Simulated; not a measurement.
**Run report: CH₇NSSi, molecular dynamics (part 1 of 3)**

- system: CH₇NSSi
- method: RKS r2SCAN-D4/6-31G*

It belongs to a series of runs on one base structure; here: dynamics from the highest image of the converged band.

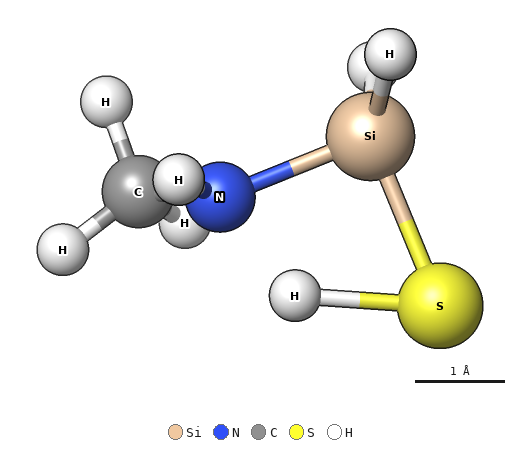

Figure 1. The input geometry (ball-and-stick view, seen at a tilt).

## The input
```yaml
crystal:
  periodic: [false, false, false]
  atoms:
    - { symbol: Si, position_ang: [-0.275024, 1.454479, 0.10599] }
    - { symbol: "N", position_ang: [0.549667, -0.16368, -0.224114] }
    - { symbol: C, position_ang: [0.002289, -1.398823, 0.35887] }
    - { symbol: S, position_ang: [-0.906995, 1.546191, -1.871072] }
    - { symbol: H, position_ang: [0.010134, 0.230676, -1.460593] }
    - { symbol: H, position_ang: [-1.261699, 1.223768, 1.198979] }
    - { symbol: H, position_ang: [0.763623, 2.404604, 0.597135] }
    - { symbol: H, position_ang: [1.570739, -0.148274, -0.195619] }
    - { symbol: H, position_ang: [-1.077687, -1.415526, 0.177138] }
    - { symbol: H, position_ang: [0.176123, -1.460742, 1.440459] }
    - { symbol: H, position_ang: [0.448634, -2.272572, -0.127275] }
basis:
  gaussian: { orbitals: "6-31G*" }
hamiltonian:
  xc: r2scan
  dispersion: d4
md:
  timestep: 0.5
  n_steps: 200
  ensemble: nve
  temperature: 100.0
  initial_velocities: maxwell_boltzmann
  seed: 3946
```

Machine: 2 threads of AMD EPYC (Zen 5), 16 GiB of memory available, shared host.

Run as:
```bash
dft run input.yaml --threads 2 --pin off --max-ram 3072MiB --backend cpu --events-out ev --progress --plain --runs-dir out
```

## Output
```
Engine: dft, x86_64-unknown-linux-gnu
Functional definition: r2SCAN
  parameter k0 = 0.174
  parameter k1 = 0.065
  parameter a1 = 4.9479
  exchange = r2scan_x(k0 = k0, k1 = k1, a1 = a1)
  correlation = r2scan_c
1079 factors; their error is unknown
mean field evaluation 1: about -21344.9368 eV, gradient 4.8e1 eV
mean field evaluation 2: about -21336.8845 eV, gradient 7.5e1 eV
mean field evaluation 4: about -21350.1274 eV, gradient 4.0e0 eV
mean field evaluation 8: about -21350.0934 eV, gradient 3.2e-1 eV
mean field evaluation 16: about -21350.0936 eV, gradient 3.8e-5 eV
mean field -21350.09355762 eV, -784.6014666293 hartree, gradient 3.8e-5 eV, S^2 0.000000; 0 other end points of the search recorded, 0 dependent functions left out
the calculation of the forces begins
reference -21350.09356678 eV, -784.6014669658 hartree; 25, 25 occupied and 57, 57 virtual orbitals, 1079 factors
md step     0: t =     0.00 fs  T =   100.0 K  F+E_penalty+E_count = -21350.15297703 eV  E_kin = 0.116334 eV  conserved = -21350.03664303 eV  (28 SCF iters)
these checks for a lower state are left out or cut short: starts, cluster_reference, orbital_swaps, neighbouring_geometries, increment
1079 factors; their error is unknown
mean field -21350.09182693 eV, -784.6014030277 hartree, gradient 1.7e-5 eV, S^2 0.000000; 0 other end points of the search recorded, 0 dependent functions left out
the calculation of the forces begins
reference -21350.09183608 eV, -784.6014033639 hartree; 25, 25 occupied and 57, 57 virtual orbitals, 1079 factors
md step     1: t =     0.50 fs  T =    98.6 K  F+E_penalty+E_count = -21350.15126854 eV  E_kin = 0.114650 eV  conserved = -21350.03661891 eV  (32 SCF iters)
[... from here on the SCF iterations and repeated set-up lines of each step are left out, up to the last step ...]
md step     2: t =     1.00 fs  T =    94.5 K  F+E_penalty+E_count = -21350.14651202 eV  E_kin = 0.109950 eV  conserved = -21350.03656187 eV  (31 SCF iters)
md step     3: t =     1.50 fs  T =    88.6 K  F+E_penalty+E_count = -21350.13959318 eV  E_kin = 0.103107 eV  conserved = -21350.03648655 eV  (31 SCF iters)
md step     4: t =     2.00 fs  T =    81.9 K  F+E_penalty+E_count = -21350.13168918 eV  E_kin = 0.095278 eV  conserved = -21350.03641090 eV  (32 SCF iters)
md step     5: t =     2.50 fs  T =    75.3 K  F+E_penalty+E_count = -21350.12398857 eV  E_kin = 0.087638 eV  conserved = -21350.03635074 eV  (32 SCF iters)
md step     6: t =     3.00 fs  T =    69.7 K  F+E_penalty+E_count = -21350.11744782 eV  E_kin = 0.081134 eV  conserved = -21350.03631400 eV  (32 SCF iters)
md step     7: t =     3.50 fs  T =    65.6 K  F+E_penalty+E_count = -21350.11265615 eV  E_kin = 0.076355 eV  conserved = -21350.03630121 eV  (31 SCF iters)
md step     8: t =     4.00 fs  T =    63.2 K  F+E_penalty+E_count = -21350.10982939 eV  E_kin = 0.073524 eV  conserved = -21350.03630517 eV  (30 SCF iters)
md step     9: t =     4.50 fs  T =    62.4 K  F+E_penalty+E_count = -21350.10892127 eV  E_kin = 0.072606 eV  conserved = -21350.03631487 eV  (31 SCF iters)
md step    10: t =     5.00 fs  T =    63.2 K  F+E_penalty+E_count = -21350.10979516 eV  E_kin = 0.073475 eV  conserved = -21350.03631975 eV  (31 SCF iters)
md step    11: t =     5.50 fs  T =    65.4 K  F+E_penalty+E_count = -21350.11238641 eV  E_kin = 0.076072 eV  conserved = -21350.03631426 eV  (31 SCF iters)
md step    12: t =     6.00 fs  T =    69.2 K  F+E_penalty+E_count = -21350.11679126 eV  E_kin = 0.080492 eV  conserved = -21350.03629933 eV  (32 SCF iters)
md step    13: t =     6.50 fs  T =    74.8 K  F+E_penalty+E_count = -21350.12325478 eV  E_kin = 0.086973 eV  conserved = -21350.03628139 eV  (31 SCF iters)
md step    14: t =     7.00 fs  T =    82.4 K  F+E_penalty+E_count = -21350.13207382 eV  E_kin = 0.095805 eV  conserved = -21350.03626887 eV  (30 SCF iters)
md step    15: t =     7.50 fs  T =    92.2 K  F+E_penalty+E_count = -21350.14347049 eV  E_kin = 0.107203 eV  conserved = -21350.03626784 eV  (30 SCF iters)
md step    16: t =     8.00 fs  T =   104.2 K  F+E_penalty+E_count = -21350.15750296 eV  E_kin = 0.121224 eV  conserved = -21350.03627919 eV  (30 SCF iters)
md step    17: t =     8.50 fs  T =   118.4 K  F+E_penalty+E_count = -21350.17405448 eV  E_kin = 0.137755 eV  conserved = -21350.03629959 eV  (30 SCF iters)
md step    18: t =     9.00 fs  T =   134.6 K  F+E_penalty+E_count = -21350.19288928 eV  E_kin = 0.156564 eV  conserved = -21350.03632549 eV  (28 SCF iters)
md step    19: t =     9.50 fs  T =   152.5 K  F+E_penalty+E_count = -21350.21371718 eV  E_kin = 0.177360 eV  conserved = -21350.03635757 eV  (30 SCF iters)
md step    20: t =    10.00 fs  T =   171.7 K  F+E_penalty+E_count = -21350.23619887 eV  E_kin = 0.199795 eV  conserved = -21350.03640362 eV  (30 SCF iters)
md step    21: t =    10.50 fs  T =   192.0 K  F+E_penalty+E_count = -21350.25985015 eV  E_kin = 0.223374 eV  conserved = -21350.03647626 eV  (30 SCF iters)
md step    22: t =    11.00 fs  T =   212.6 K  F+E_penalty+E_count = -21350.28386785 eV  E_kin = 0.247279 eV  conserved = -21350.03658867 eV  (30 SCF iters)
md step    23: t =    11.50 fs  T =   232.3 K  F+E_penalty+E_count = -21350.30695905 eV  E_kin = 0.270216 eV  conserved = -21350.03674318 eV  (30 SCF iters)
md step    24: t =    12.00 fs  T =   249.6 K  F+E_penalty+E_count = -21350.32733551 eV  E_kin = 0.290418 eV  conserved = -21350.03691720 eV  (30 SCF iters)
md step    25: t =    12.50 fs  T =   263.0 K  F+E_penalty+E_count = -21350.34306070 eV  E_kin = 0.306004 eV  conserved = -21350.03705719 eV  (31 SCF iters)
md step    26: t =    13.00 fs  T =   271.4 K  F+E_penalty+E_count = -21350.35284681 eV  E_kin = 0.315765 eV  conserved = -21350.03708148 eV  (30 SCF iters)
md step    27: t =    13.50 fs  T =   275.3 K  F+E_penalty+E_count = -21350.35718946 eV  E_kin = 0.320269 eV  conserved = -21350.03692009 eV  (30 SCF iters)
md step    28: t =    14.00 fs  T =   277.4 K  F+E_penalty+E_count = -21350.35927987 eV  E_kin = 0.322706 eV  conserved = -21350.03657388 eV  (29 SCF iters)
md step    29: t =    14.50 fs  T =   282.5 K  F+E_penalty+E_count = -21350.36482968 eV  E_kin = 0.328663 eV  conserved = -21350.03616643 eV  (30 SCF iters)
md step    30: t =    15.00 fs  T =   295.9 K  F+E_penalty+E_count = -21350.38017690 eV  E_kin = 0.344271 eV  conserved = -21350.03590587 eV  (29 SCF iters)
md step    31: t =    15.50 fs  T =   320.8 K  F+E_penalty+E_count = -21350.40921990 eV  E_kin = 0.373249 eV  conserved = -21350.03597122 eV  (30 SCF iters)
md step    32: t =    16.00 fs  T =   356.3 K  F+E_penalty+E_count = -21350.45088260 eV  E_kin = 0.414501 eV  conserved = -21350.03638138 eV  (29 SCF iters)
md step    33: t =    16.50 fs  T =   397.1 K  F+E_penalty+E_count = -21350.49892661 eV  E_kin = 0.461959 eV  conserved = -21350.03696774 eV  (29 SCF iters)
md step    34: t =    17.00 fs  T =   435.8 K  F+E_penalty+E_count = -21350.54443184 eV  E_kin = 0.506941 eV  conserved = -21350.03749050 eV  (30 SCF iters)
md step    35: t =    17.50 fs  T =   465.5 K  F+E_penalty+E_count = -21350.57934152 eV  E_kin = 0.541562 eV  conserved = -21350.03777955 eV  (29 SCF iters)
md step    36: t =    18.00 fs  T =   482.5 K  F+E_penalty+E_count = -21350.59904939 eV  E_kin = 0.561257 eV  conserved = -21350.03779211 eV  (30 SCF iters)
md step    37: t =    18.50 fs  T =   486.1 K  F+E_penalty+E_count = -21350.60313317 eV  E_kin = 0.565545 eV  conserved = -21350.03758852 eV  (28 SCF iters)
md step    38: t =    19.00 fs  T =   479.0 K  F+E_penalty+E_count = -21350.59456114 eV  E_kin = 0.557295 eV  conserved = -21350.03726590 eV  (30 SCF iters)
md step    39: t =    19.50 fs  T =   465.3 K  F+E_penalty+E_count = -21350.57824091 eV  E_kin = 0.541324 eV  conserved = -21350.03691656 eV  (29 SCF iters)
md step    40: t =    20.00 fs  T =   449.6 K  F+E_penalty+E_count = -21350.55960688 eV  E_kin = 0.523003 eV  conserved = -21350.03660404 eV  (29 SCF iters)
md step    41: t =    20.50 fs  T =   436.0 K  F+E_penalty+E_count = -21350.54358865 eV  E_kin = 0.507220 eV  conserved = -21350.03636892 eV  (29 SCF iters)
md step    42: t =    21.00 fs  T =   427.9 K  F+E_penalty+E_count = -21350.53396363 eV  E_kin = 0.497737 eV  conserved = -21350.03622663 eV  (29 SCF iters)
md step    43: t =    21.50 fs  T =   427.1 K  F+E_penalty+E_count = -21350.53306874 eV  E_kin = 0.496893 eV  conserved = -21350.03617542 eV  (30 SCF iters)
md step    44: t =    22.00 fs  T =   434.6 K  F+E_penalty+E_count = -21350.54176530 eV  E_kin = 0.505553 eV  conserved = -21350.03621267 eV  (30 SCF iters)
md step    45: t =    22.50 fs  T =   449.7 K  F+E_penalty+E_count = -21350.55946786 eV  E_kin = 0.523130 eV  conserved = -21350.03633778 eV  (30 SCF iters)
md step    46: t =    23.00 fs  T =   470.7 K  F+E_penalty+E_count = -21350.58417936 eV  E_kin = 0.547636 eV  conserved = -21350.03654373 eV  (29 SCF iters)
md step    47: t =    23.50 fs  T =   494.9 K  F+E_penalty+E_count = -21350.61260478 eV  E_kin = 0.575781 eV  conserved = -21350.03682348 eV  (30 SCF iters)
md step    48: t =    24.00 fs  T =   518.5 K  F+E_penalty+E_count = -21350.64031676 eV  E_kin = 0.603158 eV  conserved = -21350.03715846 eV  (30 SCF iters)
md step    49: t =    24.50 fs  T =   536.9 K  F+E_penalty+E_count = -21350.66210641 eV  E_kin = 0.624601 eV  conserved = -21350.03750574 eV  (30 SCF iters)
md step    50: t =    25.00 fs  T =   545.8 K  F+E_penalty+E_count = -21350.67271045 eV  E_kin = 0.634920 eV  conserved = -21350.03778995 eV  (29 SCF iters)
md step    51: t =    25.50 fs  T =   541.7 K  F+E_penalty+E_count = -21350.66804033 eV  E_kin = 0.630144 eV  conserved = -21350.03789608 eV  (29 SCF iters)
md step    52: t =    26.00 fs  T =   523.7 K  F+E_penalty+E_count = -21350.64692519 eV  E_kin = 0.609219 eV  conserved = -21350.03770595 eV  (29 SCF iters)
md step    53: t =    26.50 fs  T =   494.8 K  F+E_penalty+E_count = -21350.61279571 eV  E_kin = 0.575617 eV  conserved = -21350.03717878 eV  (29 SCF iters)
md step    54: t =    27.00 fs  T =   462.2 K  F+E_penalty+E_count = -21350.57414050 eV  E_kin = 0.537708 eV  conserved = -21350.03643247 eV  (29 SCF iters)
md step    55: t =    27.50 fs  T =   435.6 K  F+E_penalty+E_count = -21350.54254538 eV  E_kin = 0.506782 eV  conserved = -21350.03576313 eV  (29 SCF iters)
md step    56: t =    28.00 fs  T =   423.5 K  F+E_penalty+E_count = -21350.52822628 eV  E_kin = 0.492728 eV  conserved = -21350.03549808 eV  (29 SCF iters)
md step    57: t =    28.50 fs  T =   429.3 K  F+E_penalty+E_count = -21350.53520494 eV  E_kin = 0.499433 eV  conserved = -21350.03577166 eV  (28 SCF iters)
md step    58: t =    29.00 fs  T =   449.5 K  F+E_penalty+E_count = -21350.55933311 eV  E_kin = 0.522911 eV  conserved = -21350.03642198 eV  (29 SCF iters)
md step    59: t =    29.50 fs  T =   475.8 K  F+E_penalty+E_count = -21350.59061787 eV  E_kin = 0.553502 eV  conserved = -21350.03711602 eV  (30 SCF iters)
md step    60: t =    30.00 fs  T =   499.0 K  F+E_penalty+E_count = -21350.61811858 eV  E_kin = 0.580545 eV  conserved = -21350.03757386 eV  (29 SCF iters)
md step    61: t =    30.50 fs  T =   512.8 K  F+E_penalty+E_count = -21350.63421150 eV  E_kin = 0.596515 eV  conserved = -21350.03769618 eV  (29 SCF iters)
md step    62: t =    31.00 fs  T =   514.7 K  F+E_penalty+E_count = -21350.63629497 eV  E_kin = 0.598756 eV  conserved = -21350.03753890 eV  (29 SCF iters)
md step    63: t =    31.50 fs  T =   506.2 K  F+E_penalty+E_count = -21350.62614853 eV  E_kin = 0.588925 eV  conserved = -21350.03722329 eV  (29 SCF iters)
md step    64: t =    32.00 fs  T =   491.1 K  F+E_penalty+E_count = -21350.60821067 eV  E_kin = 0.571352 eV  conserved = -21350.03685904 eV  (30 SCF iters)
md step    65: t =    32.50 fs  T =   474.0 K  F+E_penalty+E_count = -21350.58789824 eV  E_kin = 0.551380 eV  conserved = -21350.03651859 eV  (29 SCF iters)
md step    66: t =    33.00 fs  T =   459.2 K  F+E_penalty+E_count = -21350.57043999 eV  E_kin = 0.534202 eV  conserved = -21350.03623815 eV  (30 SCF iters)
md step    67: t =    33.50 fs  T =   450.6 K  F+E_penalty+E_count = -21350.56023165 eV  E_kin = 0.524197 eV  conserved = -21350.03603496 eV  (29 SCF iters)
md step    68: t =    34.00 fs  T =   450.9 K  F+E_penalty+E_count = -21350.56049439 eV  E_kin = 0.524573 eV  conserved = -21350.03592134 eV  (30 SCF iters)
md step    69: t =    34.50 fs  T =   461.7 K  F+E_penalty+E_count = -21350.57303046 eV  E_kin = 0.537119 eV  conserved = -21350.03591161 eV  (30 SCF iters)
md step    70: t =    35.00 fs  T =   483.1 K  F+E_penalty+E_count = -21350.59797777 eV  E_kin = 0.561958 eV  conserved = -21350.03602012 eV  (30 SCF iters)
md step    71: t =    35.50 fs  T =   513.5 K  F+E_penalty+E_count = -21350.63359464 eV  E_kin = 0.597341 eV  conserved = -21350.03625320 eV  (31 SCF iters)
md step    72: t =    36.00 fs  T =   549.8 K  F+E_penalty+E_count = -21350.67619670 eV  E_kin = 0.639597 eV  conserved = -21350.03659922 eV  (31 SCF iters)
md step    73: t =    36.50 fs  T =   587.4 K  F+E_penalty+E_count = -21350.72039690 eV  E_kin = 0.683378 eV  conserved = -21350.03701924 eV  (29 SCF iters)
md step    74: t =    37.00 fs  T =   620.9 K  F+E_penalty+E_count = -21350.75978434 eV  E_kin = 0.722344 eV  conserved = -21350.03744040 eV  (29 SCF iters)
md step    75: t =    37.50 fs  T =   645.0 K  F+E_penalty+E_count = -21350.78812836 eV  E_kin = 0.750374 eV  conserved = -21350.03775447 eV  (30 SCF iters)
md step    76: t =    38.00 fs  T =   656.1 K  F+E_penalty+E_count = -21350.80108688 eV  E_kin = 0.763255 eV  conserved = -21350.03783233 eV  (29 SCF iters, 3 dispersion substeps)
md step    77: t =    38.50 fs  T =   653.8 K  F+E_penalty+E_count = -21350.79813692 eV  E_kin = 0.760564 eV  conserved = -21350.03757271 eV  (30 SCF iters, 3 dispersion substeps)
md step    78: t =    39.00 fs  T =   642.1 K  F+E_penalty+E_count = -21350.78396951 eV  E_kin = 0.746986 eV  conserved = -21350.03698316 eV  (30 SCF iters, 3 dispersion substeps)
md step    79: t =    39.50 fs  T =   629.2 K  F+E_penalty+E_count = -21350.76816548 eV  E_kin = 0.731919 eV  conserved = -21350.03624625 eV  (29 SCF iters, 3 dispersion substeps)
md step    80: t =    40.00 fs  T =   624.6 K  F+E_penalty+E_count = -21350.76225562 eV  E_kin = 0.726565 eV  conserved = -21350.03569082 eV  (29 SCF iters, 3 dispersion substeps)
md step    81: t =    40.50 fs  T =   635.4 K  F+E_penalty+E_count = -21350.77476685 eV  E_kin = 0.739154 eV  conserved = -21350.03561270 eV  (29 SCF iters, 3 dispersion substeps)
md step    82: t =    41.00 fs  T =   662.6 K  F+E_penalty+E_count = -21350.80687689 eV  E_kin = 0.770810 eV  conserved = -21350.03606725 eV  (29 SCF iters, 3 dispersion substeps)
md step    83: t =    41.50 fs  T =   700.4 K  F+E_penalty+E_count = -21350.85161836 eV  E_kin = 0.814792 eV  conserved = -21350.03682643 eV  (29 SCF iters, 3 dispersion substeps)
md step    84: t =    42.00 fs  T =   739.0 K  F+E_penalty+E_count = -21350.89723362 eV  E_kin = 0.859690 eV  conserved = -21350.03754349 eV  (29 SCF iters, 3 dispersion substeps)
md step    85: t =    42.50 fs  T =   768.8 K  F+E_penalty+E_count = -21350.93233999 eV  E_kin = 0.894372 eV  conserved = -21350.03796750 eV  (29 SCF iters, 3 dispersion substeps)
md step    86: t =    43.00 fs  T =   783.8 K  F+E_penalty+E_count = -21350.94981751 eV  E_kin = 0.911784 eV  conserved = -21350.03803397 eV  (30 SCF iters, 3 dispersion substeps)
md step    87: t =    43.50 fs  T =   782.4 K  F+E_penalty+E_count = -21350.94798574 eV  E_kin = 0.910165 eV  conserved = -21350.03782090 eV  (29 SCF iters, 3 dispersion substeps)
md step    88: t =    44.00 fs  T =   766.9 K  F+E_penalty+E_count = -21350.92958440 eV  E_kin = 0.892124 eV  conserved = -21350.03746089 eV  (30 SCF iters, 3 dispersion substeps)
md step    89: t =    44.50 fs  T =   741.6 K  F+E_penalty+E_count = -21350.89983588 eV  E_kin = 0.862765 eV  conserved = -21350.03707053 eV  (30 SCF iters, 3 dispersion substeps)
md step    90: t =    45.00 fs  T =   711.7 K  F+E_penalty+E_count = -21350.86464175 eV  E_kin = 0.827917 eV  conserved = -21350.03672437 eV  (30 SCF iters, 3 dispersion substeps)
md step    91: t =    45.50 fs  T =   681.6 K  F+E_penalty+E_count = -21350.82936833 eV  E_kin = 0.792912 eV  conserved = -21350.03645674 eV  (30 SCF iters, 3 dispersion substeps)
md step    92: t =    46.00 fs  T =   655.0 K  F+E_penalty+E_count = -21350.79824110 eV  E_kin = 0.761966 eV  conserved = -21350.03627540 eV  (30 SCF iters, 3 dispersion substeps)
```

The r2SCAN-D4/6-31G* dynamics run behind this (11 atoms in its input) took 3.2 min of wall time on 2 threads of AMD EPYC 9R45 (Zen 5). The machine was shared with other jobs. The program was a development build.
